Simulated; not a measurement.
## Ta: geometry relaxation

System: Ta (slab, 5 atoms in the cell).
Method: DFT, PBEsol, all-electron LAPW, scalar-relativistic.

The run did not end well. It belongs to a series of runs on one base structure; here: atoms relaxed, LAPW. Figures and captions count atoms from 1; the log counts them from 0 in places.

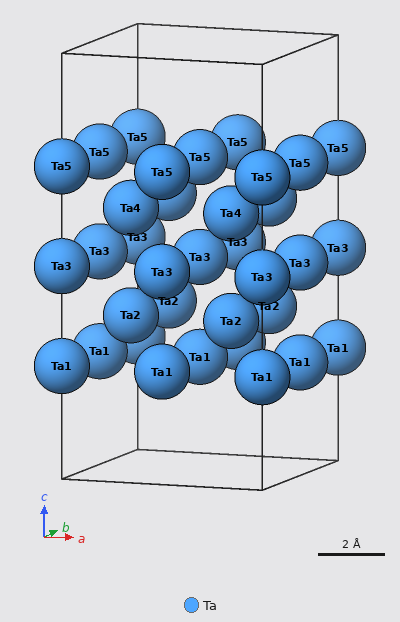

Figure 1. The starting structure (spheres-only view of the 2 × 2 repeat of the cell, with the vacuum cut short, seen slightly off an axis; atoms are numbered from 1 in the order of the input). An atom can appear more than once, as a periodic image.

Outcome:

- outcome: stopped at the time limit
- hardware: 2 threads of Arm Neoverse V1, 24 GiB of memory available, shared host
- wall time: 15 min (CPU time 30 min)
- peak memory: 1.5 GiB

The run was cut off by its time limit, so the output is incomplete.

Input:
```yaml
crystal:
  lattice:
    - [3.2812985075, 0.0, 0.0]
    - [0.0, 3.2812985075, 0.0]
    - [0.0, 0.0, 22.5626]
  atoms:
    - { symbol: Ta, position: [0.0, 0.0, 0.3629590335] }
    - { symbol: Ta, position: [0.5, 0.5, 0.4261914717] }
    - { symbol: Ta, position: [0.0, 0.0, 0.5000000219] }
    - { symbol: Ta, position: [0.5, 0.5, 0.5738085343] }
    - { symbol: Ta, position: [0.0, 0.0, 0.6370409386] }
kpoints:
  mp_grid: { grid: [12, 12, 1] }
scf:
  occupations: { method: fermi_dirac, width: 0.08 }
hamiltonian:
  xc: pbesol
  pseudopotentials: { kind: all_electron, lapw: { basis_error: 0.001 } }
output:
  forces: true
  stress: true
  eigenvalues: true
relax:
  f_tol: 0.01
  max_steps: 12
efield:
  axis: 3
  amplitude: 0
  dipole_correction: true
```

Launched with:
```bash
dft run input.yaml --threads 2 --pin off --max-ram 4096MiB --backend cpu --events-out ev --progress --plain --runs-dir out
```

The program's output:
```
The last accepted step is kept in [file] (removed where the run ends without a failure and the disk answers)
LAPW: plane waves up to 9.207 Å⁻¹, error target 1.0e-3 eV per atom; small_component_spin mean_spin; Ta in spheres of 1.321 Å, 43 of its electrons in bands, Dirac shells [] (how accurate: hamiltonian.pseudopotentials.lapw.basis_error, Limitations)
Engine: dft, aarch64-unknown-linux-gnu
Pseudopotentials: kind: all_electron
Pseudopotential: Ta, LAPW, valence charge 43, lapw/all_electron/scalar/gaussian/Ta, Koelling and Harmon's equation, gaussian nucleus
Functional definition: PBEsol
  exchange = pbesol_x
  correlation = pbesol_c
Crystal: 5 atoms, lattice volume = 242.930 Å³
Basis set: ecut = 322.989904041935 eV, 3199 PW (Γ), exchange–correlation at level 2
Bands: 129, of which v1, the nominal top of the filled ones, is band 108 counted from 1 (107 counted from 0)
Symmetry: 8 space group operations
k-points: 28 of 144
Non-local potential: Ta, projectors of the file, none
Initial density: superposition of atomic densities (neutral atoms: chi_scale 0, normalization atom)
Initial wavefunctions: plane waves of lowest kinetic energy (no species holds an atomic orbital)
Functional: x = pbesol(κ = 0.804, μ = 0.12345679012345678), c = pbesol(β = 0.046)
iter 1 solved again at ethr=2.32e-2 eV; its pass at ethr=1.00e-1 eV (dr2=4.98e1 eV) is discarded
SCF iter   1: F=—  HF=-2122218.623110 eV  |F-HF|=—  |Δ(HF+E_count)|=         —  Δρ=4.06e-2  dr2=4.98e1  ethr=2.32e-2  p=-0.000 e·Å  D=-3.28e-14 V/Å  ΔV_dip=0.00 eV  dr2_dipole=2.51e-11  V_vac-E_F(+/−)=7.67/7.67 eV  ⟨swp⟩=2.0  Hψ=21053  notcnv=0
efield: sawtooth ramp at fractional position 0.9500 (placed from the atoms, in the widest stretch of the axis that holds none; the zero of the levels goes with the place), width 0.1000; the density the first Hamiltonian is built on has a dipole p = 0.000 e·Å; the dipole correction subtracts the counter field D = 1.78e-12 V/Å, which shifts the + side's vacuum level by -0.00 eV against the − side's; the planar-averaged density in the ramp window peaks in size at 2.0e-6 e/Å³
preconditioner: auto → LDOS  [metal: Δε(μ)=0.087 eV  Ē_g=23.650 eV  σ=0.080 eV  W_gap=0.26  n_scr=70 (ndim 8)  ℏωp=26.6 eV  f_vac=0.596  D(μ)=2.45/eV (n_scr^D=8)  β→1.0]
SCF iter   2: F=—  HF=-2122231.604170 eV  |F-HF|=—  |Δ(HF+E_count)|=    1.30e1  Δρ=9.62e-2  dr2=5.79e2  ethr=2.32e-2  p=-0.000 e·Å  D=-4.03e-7 V/Å  ΔV_dip=0.00 eV  dr2_dipole=2.23e-9  V_vac-E_F(+/−)=-1.22/-1.22 eV  ⟨swp⟩=3.0  Hψ=11109  notcnv=0  recentre
SCF iter   3: F=—  HF=-2122214.987459 eV  |F-HF|=—  |Δ(HF+E_count)|=    1.66e1  Δρ=2.48e-2  dr2=2.14e1  ethr=2.32e-2  p=0.000 e·Å  D=2.47e-7 V/Å  ΔV_dip=-0.00 eV  dr2_dipole=4.55e-12  V_vac-E_F(+/−)=6.29/6.29 eV  ⟨swp⟩=3.0  Hψ=10950  notcnv=0
iter 4 solved again at ethr=2.07e-4 eV; its pass at ethr=9.96e-3 eV (dr2=4.45e-1 eV) is discarded
SCF iter   4: F=—  HF=-2122213.480567 eV  |F-HF|=—  |Δ(HF+E_count)|=    1.51e0  Δρ=3.63e-3  dr2=4.45e-1  ethr=2.07e-4  p=-0.000 e·Å  D=-7.76e-7 V/Å  ΔV_dip=0.00 eV  dr2_dipole=1.03e-9  V_vac-E_F(+/−)=7.27/7.32 eV  ⟨swp⟩=2.0  Hψ=17882  notcnv=0
SCF iter   5: F=—  HF=-2122213.243925 eV  |F-HF|=—  |Δ(HF+E_count)|=         —  Δρ=2.71e-3  dr2=1.02e-1  ethr=2.07e-4  p=0.000 e·Å  D=9.19e-7 V/Å  ΔV_dip=-0.00 eV  dr2_dipole=6.78e-11  V_vac-E_F(+/−)=5.60/5.63 eV  ⟨swp⟩=3.0  Hψ=11724  notcnv=0
the basis was enlarged: its passes take 1.6 MiB over the memory plan, 2 of 2 planned eigensolver slots
SCF iter   6: F=—  HF=-2122213.228861 eV  |F-HF|=—  |Δ(HF+E_count)|=   1.51e-2  Δρ=1.14e-3  dr2=6.47e-2  ethr=4.72e-5  p=0.000 e·Å  D=1.67e-7 V/Å  ΔV_dip=-0.00 eV  dr2_dipole=4.81e-11  V_vac-E_F(+/−)=4.44/4.45 eV  ⟨swp⟩=3.0  Hψ=11709  notcnv=0
SCF iter   7: F=—  HF=-2122213.211638 eV  |F-HF|=—  |Δ(HF+E_count)|=   1.72e-2  Δρ=6.89e-4  dr2=1.03e-2  ethr=3.01e-5  p=0.000 e·Å  D=4.64e-7 V/Å  ΔV_dip=-0.00 eV  dr2_dipole=3.43e-12  V_vac-E_F(+/−)=3.85/3.85 eV  ⟨swp⟩=3.0  Hψ=11356  notcnv=0
SCF iter   8: F=—  HF=-2122213.210893 eV  |F-HF|=—  |Δ(HF+E_count)|=   7.46e-4  Δρ=1.92e-4  dr2=8.46e-4  ethr=4.79e-6  p=0.000 e·Å  D=2.89e-7 V/Å  ΔV_dip=-0.00 eV  dr2_dipole=1.27e-12  V_vac-E_F(+/−)=3.92/3.92 eV  ⟨swp⟩=2.0  Hψ=10828  notcnv=0
SCF iter   9: F=—  HF=-2122213.211049 eV  |F-HF|=—  |Δ(HF+E_count)|=   1.56e-4  Δρ=9.88e-5  dr2=3.94e-4  ethr=3.93e-7  p=0.000 e·Å  D=1.40e-7 V/Å  ΔV_dip=-0.00 eV  dr2_dipole=3.59e-14  V_vac-E_F(+/−)=3.88/3.88 eV  ⟨swp⟩=2.9  Hψ=10860  notcnv=0
SCF iter  10: F=—  HF=-2122213.211059 eV  |F-HF|=—  |Δ(HF+E_count)|=   9.51e-6  Δρ=3.96e-5  dr2=4.55e-5  ethr=1.83e-7  p=0.000 e·Å  D=7.88e-8 V/Å  ΔV_dip=-0.00 eV  dr2_dipole=7.79e-15  V_vac-E_F(+/−)=3.86/3.87 eV  ⟨swp⟩=2.0  Hψ=10769  notcnv=0
iter 11 did not close the SCF: its close was put off until two iterations running show no level that it waits for move by more than its bar (scf_convergence_deferred on its scf_iter line)
SCF iter  11: F=-2122213.211058 eV  HF=-2122213.211056 eV  |F-HF|=1.22e-6  |Δ(HF+E_count)|=   2.28e-6  Δρ=1.25e-5  dr2=3.80e-7  ethr=2.11e-8  p=0.000 e·Å  D=8.17e-8 V/Å  ΔV_dip=-0.00 eV  dr2_dipole=4.42e-14  V_vac-E_F(+/−)=3.86/3.86 eV  ⟨swp⟩=2.0  Hψ=10772  notcnv=0
iter 12 did not close the SCF: its close was put off until two iterations running show no level that it waits for move by more than its bar (scf_convergence_deferred on its scf_iter line)
SCF iter  12: F=-2122213.211058 eV  HF=-2122213.211058 eV  |F-HF|=2.49e-7  |Δ(HF+E_count)|=   1.07e-6  Δρ=3.85e-6  dr2=8.83e-8  ethr=1.77e-10  p=0.000 e·Å  D=5.73e-8 V/Å  ΔV_dip=-0.00 eV  dr2_dipole=2.56e-15  V_vac-E_F(+/−)=3.86/3.86 eV  ⟨swp⟩=3.0  Hψ=11036  notcnv=0
iter 13 did not close the SCF: its close was put off until two iterations running show no level that it waits for move by more than its bar (scf_convergence_deferred on its scf_iter line)
SCF iter  13: F=-2122213.211058 eV  HF=-2122213.211058 eV  |F-HF|=4.66e-10  |Δ(HF+E_count)|=   2.99e-7  Δρ=8.21e-7  dr2=8.14e-9  ethr=4.11e-11  p=0.000 e·Å  D=5.14e-8 V/Å  ΔV_dip=-0.00 eV  dr2_dipole=2.78e-15  V_vac-E_F(+/−)=3.86/3.86 eV  ⟨swp⟩=3.0  Hψ=11007  notcnv=0
iter 14 did not close the SCF: its close was put off until two iterations running show no level that it waits for move by more than its bar (scf_convergence_deferred on its scf_iter line)
SCF iter  14: F=-2122213.211058 eV  HF=-2122213.211058 eV  |F-HF|=1.40e-9  |Δ(HF+E_count)|=   2.79e-9  Δρ=4.05e-7  dr2=6.73e-10  ethr=3.33e-11 (applied; sched 3.79e-12)  p=0.000 e·Å  D=4.72e-8 V/Å  ΔV_dip=-0.00 eV  dr2_dipole=1.18e-17  V_vac-E_F(+/−)=3.86/3.86 eV  ⟨swp⟩=2.0  Hψ=10770  notcnv=0
SCF iter  15: F=-2122213.211058 eV  HF=-2122213.211058 eV  |F-HF|=4.66e-10  |Δ(HF+E_count)|=    0.00e0  Δρ=1.78e-7  dr2=1.00e-10  ethr=3.32e-11 (applied; sched 1.00e-12)  p=0.000 e·Å  D=4.53e-8 V/Å  ΔV_dip=-0.00 eV  dr2_dipole=4.25e-17  V_vac-E_F(+/−)=3.86/3.86 eV  ⟨swp⟩=2.0  Hψ=10768  notcnv=0
SCF 1 converged in 15 iterations: F = -2122213.211058 eV  dr2 = 1.00e-10
relax step   1: F+E_penalty+E_count = -2122213.21105786 eV  Δ(F+E_penalty+E_count) = +0.000e0 eV  max|allowed force component| = 1.248e-2 eV/Å  Δτ_max = 0.0000 Å  (15 SCF iters, dr2 threshold 2.50e-6 eV, accepted)
Initial density: handed on by an earlier stage of this run
Initial wavefunctions: those handed on with the density
iter 1 solved again at ethr=3.31e-6 eV; its pass at ethr=1.00e-1 eV (dr2=7.12e-3 eV) is discarded
SCF iter   1: F=—  HF=-2122213.211092 eV  |F-HF|=—  |Δ(HF+E_count)|=         —  Δρ=5.14e-4  dr2=8.51e-3  ethr=3.31e-6  p=-0.000 e·Å  D=-2.74e-6 V/Å  ΔV_dip=0.00 eV  dr2_dipole=3.65e-8  V_vac-E_F(+/−)=3.86/3.86 eV  ⟨swp⟩=3.1  Hψ=16920  notcnv=0
efield: sawtooth ramp at fractional position 0.9500 (handed on by an earlier solve), width 0.1000; the density the first Hamiltonian is built on has a dipole p = -0.000 e·Å; the dipole correction subtracts the counter field D = -2.74e-6 V/Å, which shifts the + side's vacuum level by +0.00 eV against the − side's; the planar-averaged density in the ramp window peaks in size at 1.7e-6 e/Å³
preconditioner: auto → LDOS  [metal: Δε(μ)=0.068 eV  Ē_g=23.366 eV  σ=0.080 eV  W_gap=0.21  n_scr=70 (ndim 8)  ℏωp=26.6 eV  f_vac=0.604  D(μ)=3.90/eV (n_scr^D=12)  β→1.0]
SCF iter   2: F=—  HF=-2122213.210880 eV  |F-HF|=—  |Δ(HF+E_count)|=   2.12e-4  Δρ=4.02e-4  dr2=5.64e-3  ethr=3.31e-6  p=0.000 e·Å  D=6.30e-7 V/Å  ΔV_dip=-0.00 eV  dr2_dipole=9.31e-10  V_vac-E_F(+/−)=3.85/3.85 eV  ⟨swp⟩=2.0  Hψ=10683  notcnv=0
iter 3 solved again at ethr=1.34e-8 eV; its pass at ethr=2.62e-6 eV (dr2=2.89e-5 eV) is discarded
SCF iter   3: F=—  HF=-2122213.210639 eV  |F-HF|=—  |Δ(HF+E_count)|=   2.41e-4  Δρ=5.67e-5  dr2=2.90e-5  ethr=1.34e-8  p=-0.000 e·Å  D=-1.59e-7 V/Å  ΔV_dip=0.00 eV  dr2_dipole=9.91e-11  V_vac-E_F(+/−)=3.86/3.86 eV  ⟨swp⟩=2.0  Hψ=17978  notcnv=0
SCF iter   4: F=—  HF=-2122213.210638 eV  |F-HF|=—  |Δ(HF+E_count)|=   4.52e-7  Δρ=2.08e-5  dr2=1.99e-6  ethr=1.34e-8  p=-0.000 e·Å  D=-9.82e-8 V/Å  ΔV_dip=0.00 eV  dr2_dipole=4.41e-17  V_vac-E_F(+/−)=3.86/3.86 eV  ⟨swp⟩=2.1  Hψ=10773  notcnv=0
SCF iter   5: F=—  HF=-2122213.210636 eV  |F-HF|=—  |Δ(HF+E_count)|=   2.02e-6  Δρ=7.70e-6  dr2=7.09e-7  ethr=9.25e-10  p=-0.000 e·Å  D=-8.73e-8 V/Å  ΔV_dip=0.00 eV  dr2_dipole=3.04e-12  V_vac-E_F(+/−)=3.86/3.86 eV  ⟨swp⟩=2.4  Hψ=10789  notcnv=0
SCF iter   6: F=-2122213.210636 eV  HF=-2122213.210636 eV  |F-HF|=2.47e-8  |Δ(HF+E_count)|=   1.97e-7  Δρ=3.42e-6  dr2=5.03e-8  ethr=3.30e-10  p=-0.000 e·Å  D=-8.95e-8 V/Å  ΔV_dip=0.00 eV  dr2_dipole=2.43e-12  V_vac-E_F(+/−)=3.86/3.86 eV  ⟨swp⟩=2.1  Hψ=10773  notcnv=0
SCF 2 converged in 6 iterations: F = -2122213.210636 eV  dr2 = 5.03e-8
relax step   2: F+E_penalty+E_count = -2122213.21063630 eV  Δ(F+E_penalty+E_count) = +4.216e-4 eV  max|allowed force component| = 3.580e-2 eV/Å  Δτ_max = 0.0099 Å  (6 SCF iters, rejected (line search))
SCF iter   1: F=—  HF=-2122213.211425 eV  |F-HF|=—  |Δ(HF+E_count)|=         —  Δρ=4.47e-4  dr2=6.66e-3  ethr=2.58e-5  p=0.000 e·Å  D=2.13e-6 V/Å  ΔV_dip=-0.00 eV  dr2_dipole=2.40e-8  V_vac-E_F(+/−)=3.86/3.86 eV  ⟨swp⟩=3.0  Hψ=11594  notcnv=0
efield: sawtooth ramp at fractional position 0.9500 (handed on by an earlier solve), width 0.1000; the density the first Hamiltonian is built on has a dipole p = 0.000 e·Å; the dipole correction subtracts the counter field D = 2.13e-6 V/Å, which shifts the + side's vacuum level by -0.00 eV against the − side's; the planar-averaged density in the ramp window peaks in size at 1.7e-6 e/Å³
preconditioner: auto → LDOS  [metal: Δε(μ)=0.067 eV  Ē_g=23.359 eV  σ=0.080 eV  W_gap=0.21  n_scr=70 (ndim 8)  ℏωp=26.6 eV  f_vac=0.603  D(μ)=3.90/eV (n_scr^D=12)  β→1.0]
SCF iter   2: F=—  HF=-2122213.211281 eV  |F-HF|=—  |Δ(HF+E_count)|=   1.44e-4  Δρ=3.59e-4  dr2=4.54e-3  ethr=3.10e-6  p=-0.000 e·Å  D=-5.40e-7 V/Å  ΔV_dip=0.00 eV  dr2_dipole=5.45e-10  V_vac-E_F(+/−)=3.87/3.87 eV  ⟨swp⟩=2.0  Hψ=10769  notcnv=0
iter 3 solved again at ethr=8.45e-9 eV; its pass at ethr=2.11e-6 eV (dr2=1.82e-5 eV) is discarded
SCF iter   3: F=—  HF=-2122213.211086 eV  |F-HF|=—  |Δ(HF+E_count)|=   1.95e-4  Δρ=4.60e-5  dr2=1.82e-5  ethr=8.45e-9  p=0.000 e·Å  D=5.44e-8 V/Å  ΔV_dip=-0.00 eV  dr2_dipole=6.98e-11  V_vac-E_F(+/−)=3.86/3.86 eV  ⟨swp⟩=2.0  Hψ=17959  notcnv=0
SCF iter   4: F=—  HF=-2122213.211086 eV  |F-HF|=—  |Δ(HF+E_count)|=   2.31e-7  Δρ=1.75e-5  dr2=1.39e-6  ethr=8.45e-9  p=0.000 e·Å  D=1.18e-8 V/Å  ΔV_dip=-0.00 eV  dr2_dipole=8.71e-14  V_vac-E_F(+/−)=3.86/3.86 eV  ⟨swp⟩=2.1  Hψ=10774  notcnv=0
SCF iter   5: F=—  HF=-2122213.211085 eV  |F-HF|=—  |Δ(HF+E_count)|=   1.14e-6  Δρ=6.19e-6  dr2=4.22e-7  ethr=6.44e-10  p=0.000 e·Å  D=1.68e-9 V/Å  ΔV_dip=-0.00 eV  dr2_dipole=1.65e-12  V_vac-E_F(+/−)=3.86/3.86 eV  ⟨swp⟩=2.3  Hψ=10784  notcnv=0
```

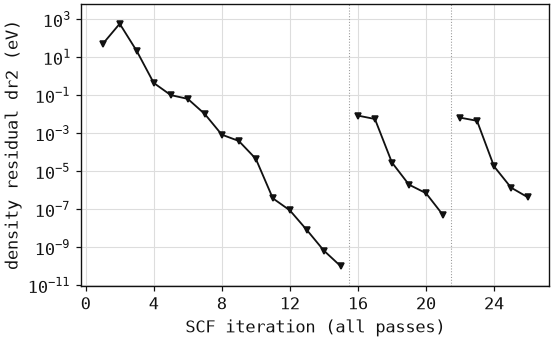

Figure 2. Convergence of the self-consistent field: density residual dr2 against the SCF iteration. Dotted lines part the SCF passes that the log prints in full.

Trajectory as extended XYZ (Å, eV, eV/Å), 2 frames, from step=1 to step=2:
```
5
Lattice="3.2813 0.0000 0.0000 0.0000 3.2813 0.0000 0.0000 0.0000 22.5626" Properties=species:S:1:pos:R:3:forces:R:3 step=1 energy=-2122213.21106
Ta    0.0000    0.0000    8.1893    0.0000   0.0000   0.0125
Ta    1.6406    1.6406    9.6160    0.0000   0.0000   0.0011
Ta    0.0000    0.0000   11.2813    0.0000   0.0000   0.0000
Ta    1.6406    1.6406   12.9466    0.0000   0.0000  -0.0011
Ta    0.0000    0.0000   14.3733    0.0000   0.0000  -0.0125
5
Lattice="3.2813 0.0000 0.0000 0.0000 3.2813 0.0000 0.0000 0.0000 22.5626" Properties=species:S:1:pos:R:3:forces:R:3 step=2 energy=-2122213.21064 accepted=F
Ta    0.0000    0.0000    8.1992    0.0000   0.0000  -0.0358
Ta    1.6406    1.6406    9.6224    0.0000   0.0000  -0.0318
Ta    0.0000    0.0000   11.2813    0.0000   0.0000   0.0000
Ta    1.6406    1.6406   12.9402    0.0000   0.0000   0.0318
Ta    0.0000    0.0000   14.3634    0.0000   0.0000   0.0358
```
